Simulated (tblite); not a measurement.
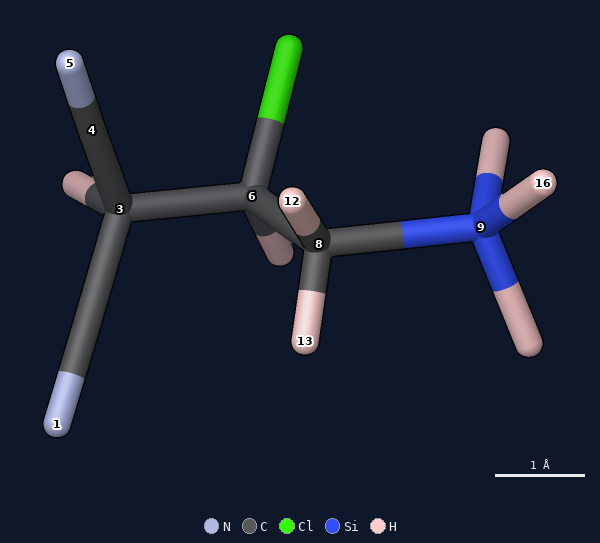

Figure 1. The starting structure (stick view, seen at a tilt; atoms are numbered from 1 in the order of the input).

## Run report: C5H7ClN2Si, geometry relaxation (part 1 of 4)

System: C5H7ClN2Si.
Method: GFN2-xTB geometry optimisation, gas phase (tblite 0.8.0).

It belongs to a series of runs on one base structure; here: constitutional isomer.

## The input
```
{"job": {"kind": "relax", "xc": "GFN2-xTB", "basis": "xTB"}, "charge": 0, "multiplicity": 1}
N      2.335600     1.937300    -1.157000
C      2.017200     0.914400    -0.764500
C      1.623900    -0.385200    -0.243800
C      2.067000    -0.555100     1.123800
N      2.415800    -0.709800     2.251700
C      0.121600    -0.610800    -0.259600
Cl    -0.293400    -2.198200     0.370400
C     -0.536500     0.513600     0.505400
Si    -2.392300     0.221800     0.490600
H      2.042300    -1.142100    -0.923900
H     -0.287900    -0.540600    -1.309600
H     -0.139300     0.606600     1.527300
H     -0.394300     1.488200    -0.016700
H     -2.991500     1.140600    -0.496700
H     -2.634300    -1.170000     0.115100
H     -2.961500     0.498200     1.845900
```

The first line tells a small driver script what to run in tblite; the rest is the geometry in Å.

Command:
```bash
OMP_NUM_THREADS=1 python <driver script> task.json out
```

## Log
```
step      E/eV     max force
  0    -715.57323    5.571
  1    -714.79310   22.049
  2    -715.83159    1.975
  3    -715.87308    0.857
  4    -715.86912    3.117
  5    -715.92310    0.990
  6    -715.93387    0.329
  7    -715.95275    0.581
  8    -715.96107    0.652
  9    -715.97062    0.400
 10    -715.97904    0.206
 11    -715.98632    0.400
 12    -715.99195    0.344
 13    -715.99612    0.186
 14    -715.99933    0.115
 15    -716.00238    0.245
 16    -716.00537    0.255
 17    -716.00810    0.147
 18    -716.01039    0.151
 19    -716.01213    0.179
 20    -716.01336    0.164
 21    -716.01432    0.080
 22    -716.01519    0.085
 23    -716.01601    0.132
 24    -716.01676    0.140
 25    -716.01745    0.084
 26    -716.01804    0.059
 27    -716.01849    0.064
 28    -716.01882    0.066
 29    -716.01915    0.058
 30    -716.01955    0.055
 31    -716.02002    0.075
 32    -716.02054    0.088
 33    -716.02110    0.085
 34    -716.02174    0.067
 35    -716.02244    0.074
 36    -716.02313    0.085
 37    -716.02374    0.077
 38    -716.02441    0.077
 39    -716.02527    0.082
 40    -716.02622    0.116
 41    -716.02703    0.105
 42    -716.02763    0.058
 43    -716.02824    0.076
 44    -716.02906    0.091
 45    -716.03005    0.115
 46    -716.03093    0.107
 47    -716.03162    0.091
 48    -716.03246    0.089
 49    -716.03366    0.100
 50    -716.03499    0.101
 51    -716.03614    0.103
 52    -716.03714    0.100
 53    -716.03809    0.118
 54    -716.03911    0.103
 55    -716.04012    0.079
 56    -716.04093    0.060
 57    -716.04123    0.058
 58    -716.04173    0.068
 59    -716.04204    0.056
 60    -716.04225    0.029
 61    -716.04241    0.031
 62    -716.04258    0.055
 63    -716.04276    0.056
 64    -716.04292    0.036
 65    -716.04307    0.035
 66    -716.04324    0.058
 67    -716.04351    0.081
 68    -716.04384    0.076
 69    -716.04414    0.048
 70    -716.04440    0.046
 71    -716.04465    0.076
 72    -716.04496    0.086
 73    -716.04535    0.071
 74    -716.04580    0.050
 75    -716.04636    0.111
 76    -716.04721    0.174
 77    -716.04840    0.196
 78    -716.04955    0.173
 79    -716.05045    0.099
 80    -716.05109    0.075
 81    -716.05166    0.121
 82    -716.05244    0.144
 83    -716.05390    0.059
 84    -716.05474    0.126
 85    -716.05566    0.076
 86    -716.05687    0.087
 87    -716.05840    0.156
 88    -716.05982    0.157
 89    -716.06072    0.120
 90    -716.06084    0.129
 91    -716.06196    0.063
 92    -716.06258    0.077
 93    -716.06340    0.054
 94    -716.06397    0.048
 95    -716.06443    0.044
 96    -716.06473    0.050
 97    -716.06515    0.053
 98    -716.06578    0.075
 99    -716.06715    0.130
100    -716.06861    0.154
101    -716.06986    0.107
102    -716.07051    0.090
103    -716.07106    0.093
104    -716.07158    0.119
105    -716.07176    0.055
106    -716.07210    0.044
107    -716.07239    0.051
108    -716.07249    0.033
109    -716.07261    0.033
110    -716.07290    0.042
111    -716.07305    0.065
112    -716.07323    0.046
113    -716.07339    0.035
114    -716.07357    0.038
115    -716.07376    0.038
116    -716.07397    0.051
117    -716.07420    0.047
118    -716.07444    0.034
119    -716.07471    0.039
120    -716.07503    0.049
121    -716.07537    0.048
122    -716.07566    0.043
123    -716.07586    0.039
124    -716.07602    0.037
125    -716.07621    0.041
126    -716.07653    0.045
127    -716.07691    0.048
128    -716.07740    0.060
129    -716.07790    0.062
130    -716.07833    0.068
131    -716.07862    0.041
132    -716.07881    0.038
133    -716.07896    0.025
134    -716.07912    0.031
135    -716.07931    0.046
136    -716.07951    0.055
137    -716.07965    0.046
138    -716.07972    0.026
139    -716.07976    0.015
140    -716.07979    0.019
141    -716.07981    0.014
142    -716.07983    0.012
143    -716.07986    0.011
144    -716.07992    0.017
145    -716.07999    0.014
146    -716.08007    0.017
147    -716.08013    0.016
148    -716.08019    0.016
149    -716.08024    0.025
150    -716.08030    0.021
151    -716.08034    0.015
152    -716.08037    0.011
153    -716.08038    0.011
154    -716.08039    0.011
155    -716.08040    0.009
```

## Trajectory as extended XYZ (Å, eV, eV/Å), 50 of the 156 frames kept, from step=0 to step=155
```
16
Properties=species:S:1:pos:R:3:forces:R:3 step=0 energy=-715.57323
N     2.3356    1.9373   -1.1570   -0.0040  -0.0240  -0.0480
C     2.0172    0.9144   -0.7645   -0.1180  -0.1000   0.2500
C     1.6239   -0.3852   -0.2438    0.4690  -0.4990  -0.4090
C     2.0670   -0.5551    1.1238    1.9880  -0.7660   5.0530
N     2.4158   -0.7098    2.2517   -1.6450   0.7650  -5.2670
C     0.1216   -0.6108   -0.2596   -0.7790   1.5010  -1.1300
Cl   -0.2934   -2.1982    0.3704    0.3300  -0.4590   0.2090
C    -0.5365    0.5136    0.5054   -0.3520   0.6480   0.2460
Si   -2.3923    0.2218    0.4906   -1.3550   0.1670   0.6520
H     2.0423   -1.1421   -0.9239    0.4790  -0.0750   0.2700
H    -0.2879   -0.5406   -1.3096    0.5530  -0.3190   0.6730
H    -0.1393    0.6066    1.5273   -0.0020  -0.0620  -0.3840
H    -0.3943    1.4882   -0.0167    0.3980  -0.6800   0.3500
H    -2.9915    1.1406   -0.4967    0.0820  -0.1760   0.1180
H    -2.6343   -1.1700    0.1151   -0.2880   0.1830  -0.0420
H    -2.9615    0.4982    1.8459    0.2440  -0.1030  -0.5420
16
Properties=species:S:1:pos:R:3:forces:R:3 step=3 energy=-715.87308
N     2.3335    1.9318   -1.1563    0.0810   0.3700  -0.1660
C     2.0166    0.9141   -0.7580   -0.0980  -0.5950   0.3500
C     1.6339   -0.3956   -0.2467    0.0490   0.0020  -0.0710
C     2.0826   -0.5600    1.1332    0.3490  -0.1540   0.3420
N     2.4067   -0.7043    2.2240   -0.2220   0.1570  -0.8130
C     0.1089   -0.5732   -0.2777    0.0070   0.3410   0.0860
Cl   -0.2820   -2.2068    0.3744    0.3150   0.0640  -0.0080
C    -0.5530    0.5269    0.5106   -0.4480   0.0560   0.0670
Si   -2.4273    0.2260    0.5064   -0.4590   0.0270   0.1000
H     2.0591   -1.1475   -0.9167    0.3910  -0.1680   0.1600
H    -0.2752   -0.5491   -1.2995    0.1640  -0.1230  -0.0950
H    -0.1384    0.6046    1.5179    0.0050  -0.0530  -0.1260
H    -0.3817    1.4736   -0.0078    0.2550  -0.0420   0.1250
H    -2.9903    1.1360   -0.4938   -0.0530  -0.0430   0.0130
H    -2.6443   -1.1639    0.1140   -0.2890   0.1380  -0.0200
H    -2.9567    0.4962    1.8345   -0.0480   0.0210   0.0560
16
Properties=species:S:1:pos:R:3:forces:R:3 step=6 energy=-715.93387
N     2.3293    1.9267   -1.1553    0.0450   0.2420  -0.0770
C     2.0218    0.9080   -0.7481    0.0180  -0.2800   0.0910
C     1.6379   -0.3995   -0.2513    0.0320   0.0090  -0.0820
C     2.0959   -0.5659    1.1178   -0.0150   0.0070  -0.3290
N     2.4034   -0.6981    2.2063    0.1330   0.0000   0.2190
C     0.1072   -0.5532   -0.2758    0.0230  -0.1510  -0.0300
Cl   -0.2583   -2.2014    0.3741    0.1890   0.1020   0.0010
C    -0.5800    0.5315    0.5139    0.0340  -0.0440  -0.0610
Si   -2.4591    0.2283    0.5127   -0.0560   0.0410   0.0060
H     2.0867   -1.1589   -0.9038    0.1480  -0.0530   0.1090
H    -0.2619   -0.5575   -1.3040    0.0930  -0.0170  -0.0490
H    -0.1402    0.6003    1.5098   -0.1180  -0.0570   0.0160
H    -0.3646    1.4710    0.0023    0.0340   0.0830   0.0810
H    -2.9960    1.1342   -0.4942   -0.1470   0.0580  -0.0660
H    -2.6675   -1.1550    0.1122   -0.2780   0.0090  -0.0240
H    -2.9621    0.4985    1.8419   -0.1360   0.0510   0.1960
16
Properties=species:S:1:pos:R:3:forces:R:3 step=9 energy=-715.97062
N     2.3241    1.9286   -1.1526    0.0010  -0.0620   0.0620
C     2.0398    0.8996   -0.7466    0.0530   0.1550  -0.1840
C     1.6486   -0.4053   -0.2643    0.1220  -0.0030   0.0560
C     2.1130   -0.5718    1.0978    0.0470   0.0430   0.3950
N     2.4143   -0.6896    2.1933    0.0480   0.0190  -0.2090
C     0.1130   -0.5573   -0.2832    0.1290   0.0660  -0.0790
Cl   -0.2145   -2.1884    0.3774   -0.0580  -0.1480   0.0780
C    -0.5914    0.5275    0.5049    0.0540  -0.0590  -0.0400
Si   -2.4891    0.2388    0.5208    0.0720   0.0540   0.0250
H     2.1281   -1.1762   -0.8809   -0.0300  -0.0090  -0.0750
H    -0.2388   -0.5663   -1.3164   -0.0120  -0.0120  -0.0680
H    -0.1630    0.5856    1.5075   -0.1110  -0.1130   0.0290
H    -0.3497    1.4796    0.0229   -0.0850  -0.0310   0.0170
H    -3.0248    1.1414   -0.5026   -0.0780  -0.0110   0.0850
H    -2.7312   -1.1448    0.1084   -0.1580   0.1120   0.0540
H    -2.9861    0.5075    1.8722    0.0080  -0.0010  -0.1450
16
Properties=species:S:1:pos:R:3:forces:R:3 step=13 energy=-715.99612
N     2.3279    1.9401   -1.1490    0.0370   0.0320  -0.0560
C     2.0582    0.8986   -0.7690   -0.0020  -0.0590   0.0920
C     1.6760   -0.4055   -0.2655   -0.0680   0.0330   0.0060
C     2.1230   -0.5590    1.1090    0.0570   0.0610  -0.1660
N     2.4483   -0.6851    2.1940    0.0640   0.0150   0.1120
C     0.1375   -0.5605   -0.2997   -0.0790  -0.0510   0.0770
Cl   -0.1949   -2.1985    0.3893   -0.0300   0.0910  -0.0880
C    -0.5892    0.5107    0.4916   -0.0730  -0.0310   0.0250
Si   -2.4931    0.2531    0.5220   -0.0240  -0.0360  -0.0860
H     2.1501   -1.1868   -0.8771   -0.0120   0.0540   0.0270
H    -0.2203   -0.5759   -1.3346    0.0820  -0.0460   0.0600
H    -0.2006    0.5487    1.5113    0.0360  -0.0930  -0.0210
H    -0.3572    1.4798    0.0402    0.0020  -0.0630  -0.0060
H    -3.0618    1.1470   -0.4893   -0.0080   0.0520   0.0620
H    -2.8095   -1.1144    0.1183   -0.0380  -0.0020   0.0300
H    -3.0018    0.5165    1.8672    0.0570   0.0440  -0.0680
16
Properties=species:S:1:pos:R:3:forces:R:3 step=16 energy=-716.00537
N     2.3339    1.9410   -1.1528    0.0300  -0.0460  -0.0230
C     2.0659    0.8997   -0.7690   -0.0440   0.0590   0.0320
C     1.6790   -0.4007   -0.2624   -0.0150   0.0070   0.0470
C     2.1404   -0.5461    1.1080    0.0890  -0.0370   0.2000
N     2.4681   -0.6782    2.1945   -0.0280   0.0770  -0.2420
C     0.1386   -0.5649   -0.2964    0.0310  -0.0100  -0.0250
Cl   -0.1948   -2.1947    0.3825   -0.0450  -0.0730  -0.0070
C    -0.5991    0.4990    0.4905    0.0620  -0.0290  -0.0080
Si   -2.4987    0.2539    0.5107   -0.0400  -0.0010   0.0250
H     2.1553   -1.1822   -0.8732   -0.0300   0.0500   0.0330
H    -0.2015   -0.5871   -1.3346    0.0110   0.0010  -0.0210
H    -0.2108    0.5183    1.5099    0.0030  -0.0210   0.0270
H    -0.3608    1.4685    0.0461    0.0120  -0.0110   0.0130
H    -3.0781    1.1580   -0.4737   -0.0260   0.1250  -0.0730
H    -2.8473   -1.1029    0.1272   -0.0290  -0.1540  -0.0410
H    -2.9976    0.5272    1.8514    0.0190   0.0610   0.0630
16
Properties=species:S:1:pos:R:3:forces:R:3 step=19 energy=-716.01213
N     2.3436    1.9383   -1.1602    0.0230  -0.0040  -0.0110
C     2.0654    0.9050   -0.7632   -0.0490   0.0260  -0.0130
C     1.6795   -0.3950   -0.2550    0.0190   0.0020  -0.0020
C     2.1577   -0.5372    1.1071   -0.0910  -0.0010  -0.0620
N     2.4896   -0.6650    2.1897    0.1080   0.0270   0.1400
C     0.1425   -0.5714   -0.2961    0.0070  -0.0060  -0.0270
Cl   -0.1999   -2.2008    0.3752   -0.0110  -0.0980   0.0050
C    -0.6025    0.4855    0.4894   -0.0450  -0.0150   0.0070
Si   -2.5100    0.2529    0.5017   -0.0480  -0.0140  -0.0110
H     2.1571   -1.1724   -0.8658    0.0200  -0.0060  -0.0270
H    -0.1842   -0.5959   -1.3377   -0.0240   0.0240  -0.0480
H    -0.2189    0.4908    1.5119   -0.0280   0.0170   0.0040
H    -0.3612    1.4579    0.0532    0.0180  -0.0030   0.0320
H    -3.0932    1.1820   -0.4690    0.0540  -0.0070   0.0010
H    -2.8814   -1.1105    0.1296    0.0290   0.0270  -0.0150
H    -2.9917    0.5447    1.8477    0.0190   0.0320   0.0280
16
Properties=species:S:1:pos:R:3:forces:R:3 step=22 energy=-716.01519
N     2.3506    1.9368   -1.1652   -0.0130  -0.0040  -0.0010
C     2.0581    0.9100   -0.7615    0.0080  -0.0390   0.0100
C     1.6791   -0.3930   -0.2510   -0.0490  -0.0190   0.0020
C     2.1568   -0.5350    1.1128    0.0060   0.0090   0.0450
N     2.5070   -0.6545    2.1922    0.0120   0.0350  -0.0550
C     0.1427   -0.5762   -0.2986   -0.0570  -0.0370   0.0170
Cl   -0.2052   -2.2145    0.3710    0.0390   0.0430  -0.0620
C    -0.6070    0.4778    0.4896   -0.0180  -0.0160  -0.0060
Si   -2.5177    0.2511    0.4983    0.0260   0.0230   0.0290
H     2.1579   -1.1671   -0.8667    0.0310   0.0150   0.0100
H    -0.1815   -0.5958   -1.3430   -0.0060   0.0020   0.0210
H    -0.2249    0.4828    1.5134   -0.0410  -0.0090  -0.0120
H    -0.3601    1.4524    0.0592   -0.0040  -0.0240   0.0230
H    -3.0906    1.1916   -0.4683    0.0430  -0.0300  -0.0010
H    -2.8873   -1.1132    0.1277    0.0150   0.0440  -0.0120
H    -2.9854    0.5556    1.8486    0.0070   0.0070  -0.0090
16
Properties=species:S:1:pos:R:3:forces:R:3 step=25 energy=-716.01745
N     2.3535    1.9328   -1.1682   -0.0320  -0.0410   0.0200
C     2.0549    0.9093   -0.7596    0.0050  -0.0130   0.0020
C     1.6744   -0.3938   -0.2476    0.0030   0.0050   0.0130
C     2.1570   -0.5305    1.1164    0.0240   0.0210   0.0170
N     2.5265   -0.6403    2.1906   -0.0240   0.0280  -0.0750
C     0.1377   -0.5831   -0.2996    0.0400   0.0310  -0.0150
Cl   -0.2012   -2.2211    0.3593   -0.0030  -0.0260  -0.0260
C    -0.6149    0.4687    0.4889    0.0470  -0.0030   0.0120
Si   -2.5231    0.2536    0.4993    0.0320   0.0160   0.0150
H     2.1659   -1.1619   -0.8636   -0.0240   0.0150   0.0390
H    -0.1787   -0.5967   -1.3461   -0.0330  -0.0030   0.0080
H    -0.2380    0.4716    1.5133   -0.0110  -0.0390   0.0360
H    -0.3591    1.4446    0.0689   -0.0170  -0.0010  -0.0190
H    -3.0850    1.1957   -0.4677    0.0080   0.0060  -0.0340
H    -2.8966   -1.1064    0.1249    0.0010   0.0030  -0.0060
H    -2.9810    0.5667    1.8494   -0.0150   0.0020   0.0130
16
Properties=species:S:1:pos:R:3:forces:R:3 step=28 energy=-716.01882
N     2.3520    1.9276   -1.1689   -0.0100   0.0310  -0.0070
C     2.0524    0.9062   -0.7576   -0.0060   0.0110  -0.0080
C     1.6711   -0.3938   -0.2443    0.0170  -0.0030  -0.0180
C     2.1578   -0.5242    1.1168   -0.0060   0.0170  -0.0460
N     2.5384   -0.6277    2.1866    0.0130   0.0120   0.0640
C     0.1377   -0.5857   -0.3013   -0.0060   0.0010   0.0050
Cl   -0.1998   -2.2286    0.3475   -0.0090  -0.0230  -0.0120
C    -0.6147    0.4623    0.4905   -0.0070   0.0080   0.0280
Si   -2.5223    0.2570    0.5009   -0.0170   0.0010  -0.0190
H     2.1677   -1.1576   -0.8577   -0.0050  -0.0530   0.0000
H    -0.1814   -0.5970   -1.3469   -0.0110   0.0110  -0.0010
H    -0.2470    0.4595    1.5180    0.0350  -0.0270   0.0220
H    -0.3605    1.4393    0.0728    0.0100   0.0060   0.0010
H    -3.0787    1.1987   -0.4713    0.0130  -0.0020  -0.0130
H    -2.9007   -1.1013    0.1224    0.0020   0.0110   0.0080
H    -2.9796    0.5743    1.8511   -0.0130  -0.0030  -0.0060
```

Timing: the GFN2-xTB geometry optimisation behind this (16 atoms in its input) took 3.6 s on one thread of Intel Xeon at 2.5 GHz, with a peak memory of 0.18 GiB. The host was shared, so the time is rough.
